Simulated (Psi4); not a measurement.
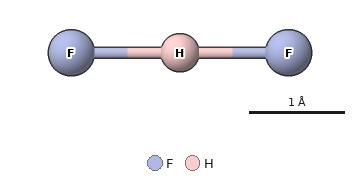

The structure as given in the input (ball-and-stick view, seen on its broad side). Bond lengths as drawn: F–H 1.14 Å.

## Run report: HF₂ (charge −1), single-point calculation

System: HF₂, charge −1, SMILES F[H-]F.
Method: BP86/cc-pVDZ, RKS (Psi4 1.11).

The geometry comes from this level: PBE0-D4/def2-TZVPD.

## What the program printed
```
Psi4 1.11 release

   => Loading Basis Set <=

    Name: CC-PVDZ
    Role: ORBITAL
    Keyword: BASIS

         ---------------------------------------------------------
                                   SCF
                              RKS Reference
                        1 Threads,   1525 MiB Core
         ---------------------------------------------------------

  ==> Geometry <==

    Molecular point group: c1
    Full point group: D_inf_h

    Geometry (in Angstrom), charge = -1, multiplicity = 1:

       Center              X                  Y                   Z               Mass
    ------------   -----------------  -----------------  -----------------  -----------------
         F           -1.143158169284     0.000000000000    -0.000000000000    18.998403162730
         H            0.000000000000     0.000000000000     0.000000000000     1.007825032230
         F            1.143158169284    -0.000000000000     0.000000000000    18.998403162730

  Running in c1 symmetry.

  Rotational constants: A = ************  B =      0.33950  C =      0.33950 [cm^-1]
  Rotational constants: A = ************  B =  10177.88303  C =  10177.88303 [MHz]
  Nuclear repulsion =   27.080125616906713

  Charge       = -1
  Multiplicity = 1
  Electrons    = 20
  Nalpha       = 10
  Nbeta        = 10

  ==> Algorithm <==

  SCF Algorithm Type is PK.
  DIIS enabled.
  MOM disabled.
  Fractional occupation disabled.
  Guess Type is SAD.
  Energy threshold   = 1.00e-06
  Density threshold  = 1.00e-06
  Integral threshold = 1.00e-12

  ==> Primary Basis <==

  Basis Set: CC-PVDZ
    Blend: CC-PVDZ
    Number of shells: 15
    Number of basis functions: 33
    Number of Cartesian functions: 35
    Spherical Harmonics?: true
    Max angular momentum: 2

  ==> DFT Potential <==

   => LibXC <=

    Version 7.1.2

   => Composite Functional: BP86 <=

    BP86 GGA Exchange-Correlation Functional

    Deriv               =              1
    GGA                 =           TRUE
    Meta                =          FALSE

    Exchange Hybrid     =          FALSE
    MP2 Hybrid          =          FALSE

   => Exchange Functionals <=

    1.0000     XC_GGA_X_B88

   => Correlation Functionals <=

    1.0000     XC_GGA_C_P86

   => LibXC Density Thresholds  <==

    XC_GGA_C_P86:  1.00E-15
    XC_GGA_X_B88:  1.00E-15

   => Molecular Quadrature <=

    Radial Scheme          =       TREUTLER
    Pruning Scheme         =           NONE
    Nuclear Scheme         =       TREUTLER

    Blocking Scheme        =         OCTREE
    BS radius alpha        =              1
    Pruning alpha          =              1
    Radial Points          =            250
    Spherical Points       =           1202
    Total Points           =         866680
    Total Blocks           =           5876
    Max Points             =            256
    Max Functions          =             33
    Weights Tolerance      =       1.00E-15

  ==> Integral Setup <==

  Using in-core PK algorithm.
   Calculation information:
      Number of atoms:                   3
      Number of AO shells:              15
      Number of primitives:             49
      Number of atomic orbitals:        35
      Number of basis functions:        33

      Integral cutoff                 1.00e-12
      Number of threads:                 1

  Performing in-core PK
  Using 315282 doubles for integral storage.
  We computed 7219 shell quartets total.
  Whereas there are 7260 unique shell quartets.

  ==> DiskJK: Disk-Based J/K Matrices <==

    J tasked:                  Yes
    K tasked:                   No
    wK tasked:                  No
    Memory [MiB]:              398
    Schwarz Cutoff:          1E-12

  Cached 100.0% of DFT collocation blocks in 0.729 [GiB].

  Minimum eigenvalue in the overlap matrix is 6.3050268923E-02.
  Reciprocal condition number of the overlap matrix is 2.1029575844E-02.
    Using symmetric orthogonalization.

  ==> Pre-Iterations <==

  SCF Guess: Superposition of Atomic Densities via on-the-fly atomic UHF (no occupation information).

   -------------------------
    Irrep   Nso     Nmo
   -------------------------
     A         33      33
   -------------------------
    Total      33      33
   -------------------------

  ==> Iterations <==

                        Total Energy        Delta E     RMS |[F,P]|

   @RKS iter SAD:  -199.86898511050521   -1.99869e+02   0.00000e+00
   @RKS iter   1:  -200.16363155686790   -2.94646e-01   2.11344e-02 ADIIS/DIIS
   @RKS iter   2:  -200.03595513312973    1.27676e-01   2.93985e-02 ADIIS/DIIS
   @RKS iter   3:  -200.30829167103533   -2.72337e-01   1.19821e-03 ADIIS/DIIS
   @RKS iter   4:  -200.30874909675958   -4.57426e-04   9.64125e-05 DIIS
   @RKS iter   5:  -200.30875202421151   -2.92745e-06   1.30191e-05 DIIS
   @RKS iter   6:  -200.30875208128040   -5.70689e-08   6.55975e-07 DIIS
  Energy and wave function converged.

  ==> Post-Iterations <==

   Electrons on quadrature grid:
      Ntotal   =   19.9999999994 ; deviation = -5.756e-10

    Orbital Energies [Eh]
    ---------------------

    Doubly Occupied:

       1A    -23.877464     2A    -23.877403     3A     -0.685082
       4A     -0.639056     5A     -0.105634     6A      0.035456
       7A      0.035456     8A      0.049410     9A      0.055917
      10A      0.055917

    Virtual:

      11A      0.440823    12A      0.813720    13A      1.289975
      14A      1.289975    15A      1.419372    16A      1.454549
      17A      1.454549    18A      1.465927    19A      1.711005
      20A      1.711005    21A      1.892338    22A      2.366803
      23A      2.545435    24A      3.836166    25A      3.836166
      26A      3.859284    27A      3.859284    28A      3.859295
      29A      3.859295    30A      4.085161    31A      4.085161
      32A      4.286963    33A      5.060320

    Final Occupation by Irrep:
              A
    DOCC [    10 ]
    NA   [    10 ]
    NB   [    10 ]

  @RKS Final Energy:  -200.30875208128040

   => Energetics <=

    Nuclear Repulsion Energy =             27.0801256169067130
    One-Electron Energy =                -341.3644720726665014
    Two-Electron Energy =                 135.6746910972673561
    DFT Exchange-Correlation Energy =     -21.6990967227880027
    Empirical Dispersion Energy =           0.0000000000000000
    VV10 Nonlocal Energy =                  0.0000000000000000
    Total Energy =                       -200.3087520812804030

Computation Completed

Properties will be evaluated at   0.000000,   0.000000,   0.000000 [a0]

Properties computed using the SCF density matrix

 Multipole Moments:

 ------------------------------------------------------------------------------------
     Multipole            Electronic (a.u.)      Nuclear  (a.u.)        Total (a.u.)
 ------------------------------------------------------------------------------------

 L = 1.  Multiply by 2.5417464519 to convert [e a0] to [Debye]
 Dipole X            :         -0.0000000            0.0000000           -0.0000000
 Dipole Y            :          0.0000000            0.0000000            0.0000000
 Dipole Z            :          0.0000000            0.0000000            0.0000000
 Magnitude           :                                                    0.0000000

 ------------------------------------------------------------------------------------

	total time  =          6 seconds =       0.10 minutes

  Variable Map:
  ----------------------------------------------------------------------------
  "CURRENT ENERGY"              =>    -200.308752081280
  "CURRENT REFERENCE ENERGY"    =>    -200.308752081280
  "DD SOLVATION ENERGY"         =>       0.000000000000
  "DFT FUNCTIONAL TOTAL ENERGY" =>    -200.308752081280
  "DFT TOTAL ENERGY"            =>    -200.308752081280
  "DFT VV10 ENERGY"             =>       0.000000000000
  "DFT XC ENERGY"               =>     -21.699096722788
  "GRID ELECTRONS ALPHA"        =>       9.999999999712
  "GRID ELECTRONS BETA"         =>       9.999999999712
  "GRID ELECTRONS TOTAL"        =>      19.999999999424
  "NUCLEAR REPULSION ENERGY"    =>      27.080125616907
  "ONE-ELECTRON ENERGY"         =>    -341.364472072667
  "PCM POLARIZATION ENERGY"     =>       0.000000000000
  "PE ENERGY"                   =>       0.000000000000
  "SCF ITERATION ENERGY"        =>    -200.308752081280
  "SCF ITERATIONS"              =>       6.000000000000
  "SCF TOTAL ENERGY"            =>    -200.308752081280
  "TWO-ELECTRON ENERGY"         =>     135.674691097267
  "XC GRID RADIAL POINTS"       =>     250.000000000000
  "XC GRID SPHERICAL POINTS"    =>    1202.000000000000
  "XC GRID TOTAL POINTS"        =>  866680.000000000000

  Array Variable Map:
  ----------------------------------------------------------------------------
  "CURRENT DIPOLE"              =>      -0.000000000000 ... 0.000000000000 1 by 3
  "SCF DIPOLE"                  =>      -0.000000000000 ... 0.000000000000 1 by 3
  "SCF TOTAL ENERGIES"          =>    -199.868985110505 ... -200.308752081280 1 by 7

    Psi4 run time: 0:00:06.74
```

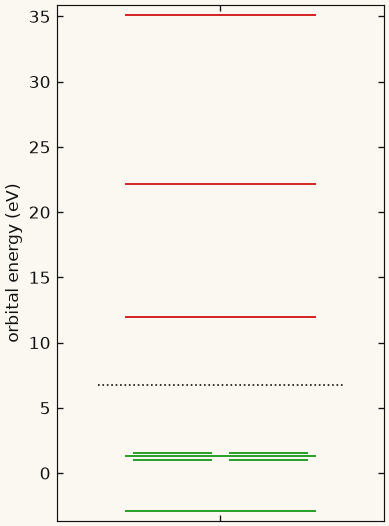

Orbital energies near the frontier; the dotted line parts filled from empty levels, and levels within 0.02 eV of each other stand side by side. Highest filled 1.52 eV, lowest empty 12.00 eV, 10.48 eV apart.

This output came from the following input.

## Input file (f2h.inp)
```
memory 1.6 GB

molecule geom {
  -1 1
  F     -0.973200     0.344400    -0.491000
  H      0.000000     0.000000     0.000000
  F      0.973200    -0.344400     0.491000
  symmetry c1
}

set {
  basis                cc-pVDZ
  reference            rks
  puream               true
  scf_type             pk
  dft_radial_points    250
  dft_spherical_points 1202
}

result, w = energy("bp86", return_wfn=True)
print_variables()
```

Command:
```bash
psi4 f2h.inp f2h.out -n 1
```

## Results in brief

| quantity | value |
| --- | --- |
| outcome | converged |
| total energy | −200.308752 hartree |
| basis functions | 33 |
| HOMO | 1.52 eV |
| LUMO | 12.00 eV |
| hardware | 1 thread of Intel Xeon (Sapphire Rapids), 128 GiB of memory available, shared host |
| wall time | 8.1 s |
| peak memory | 1.1 GiB |

## Notes

Also noted for this run: unbound anion.
